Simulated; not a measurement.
C4H6O: single-point calculation

- system: C4H6O (trans-Crotonaldehyde)
- method: r2SCAN0/def2-SVP, RKS

The geometry comes from this level: PBE0-D4/def2-TZVP.

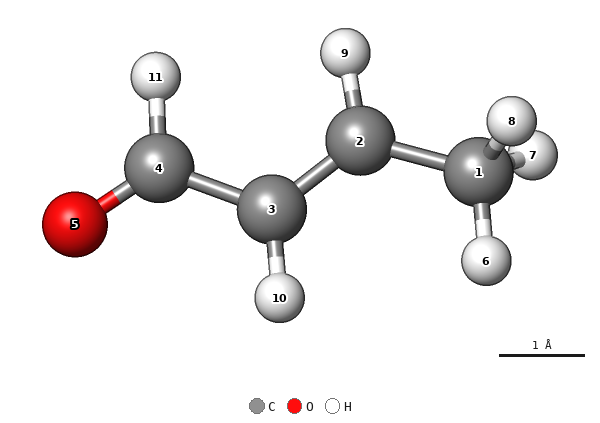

Figure 1. The input geometry (ball-and-stick view, seen at a tilt; atoms are numbered from 1 in the order of the input).

The input:
```yaml
crystal:
  periodic: [false, false, false]
  atoms:
    - symbol: C
      position_ang: [-0.432600, 0.400540, 1.653910]
    - symbol: C
      position_ang: [-0.156130, -0.285030, 0.368750]
    - symbol: C
      position_ang: [0.273040, 0.298030, -0.751310]
    - symbol: C
      position_ang: [0.508950, -0.492070, -1.956960]
    - symbol: O
      position_ang: [0.895640, -0.044370, -3.007470]
    - symbol: H
      position_ang: [-0.242970, 1.472560, 1.592200]
    - symbol: H
      position_ang: [-1.473330, 0.245560, 1.955970]
    - symbol: H
      position_ang: [0.185400, -0.019180, 2.454080]
    - symbol: H
      position_ang: [-0.321000, -1.362490, 0.346010]
    - symbol: H
      position_ang: [0.461820, 1.365990, -0.812910]
    - symbol: H
      position_ang: [0.301180, -1.579560, -1.842250]
basis:
  gaussian:
    orbitals: def2-SVP
magnetization:
  spin_polarized: false
hamiltonian:
  xc: {name: r2SCAN0}
accuracy: high
output: {orbitals: {seedname: orbitals}}
```

Hardware: 1 thread of Arm Neoverse V1, 24 GiB of memory available, shared host.

Command:
```bash
dft run job.yaml --threads 1 --pin off --max-ram 3480MiB --events-out events.jsonl --progress --plain --runs-dir runs
```

What the program printed:
```
Functional definition: r2SCAN0
  name "r2SCAN0"
  parameter a = 0.25
  parameter k0 = 0.174
  parameter k1 = 0.065
  parameter a1 = 4.9479
  exchange = (1 - a)*r2scan_x(k0 = k0, k1 = k1, a1 = a1) + a*exact_x
  correlation = r2scan_c
2439 factors; integrals over basis functions are off by at most 4.5e-9 eV
mean field evaluation 1: about -6277.3600 eV, gradient 4.8e1 eV
mean field evaluation 2: about -6275.8166 eV, gradient 5.8e1 eV
mean field evaluation 4: about -6282.6575 eV, gradient 2.1e0 eV
mean field evaluation 8: about -6282.9572 eV, gradient 4.1e-1 eV
mean field evaluation 16: about -6282.9576 eV, gradient 7.4e-5 eV
mean field -6282.95761967 eV, -230.8944337814 hartree, gradient 4.6e-8 eV, S^2 0.000000; 0 other end points of the search recorded, 0 dependent functions left out
reference -6282.95762022 eV, -230.8944338016 hartree; 19, 19 occupied and 81, 81 virtual orbitals, 2439 factors
Total energy: -6282.95762022 eV, -230.8944338016 hartree
```

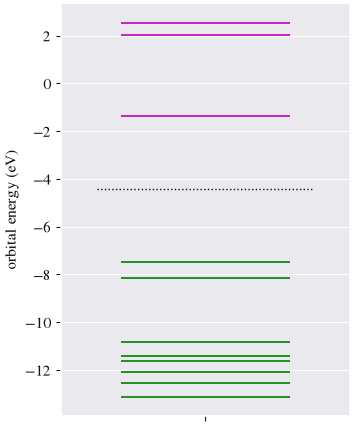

Figure 2. Orbital energies near the frontier; the dotted line parts filled from empty levels, and levels within 0.02 eV of each other stand side by side. Highest filled −7.46 eV, lowest empty −1.39 eV, 6.07 eV apart.

Key numbers:

- outcome: converged
- total energy: −230.894434 hartree
- basis functions: 100
- SCF solution under orbital rotations: stable
- HOMO: −7.46 eV
- LUMO: −1.39 eV
- wall time: 18 s
- peak memory: 0.41 GiB
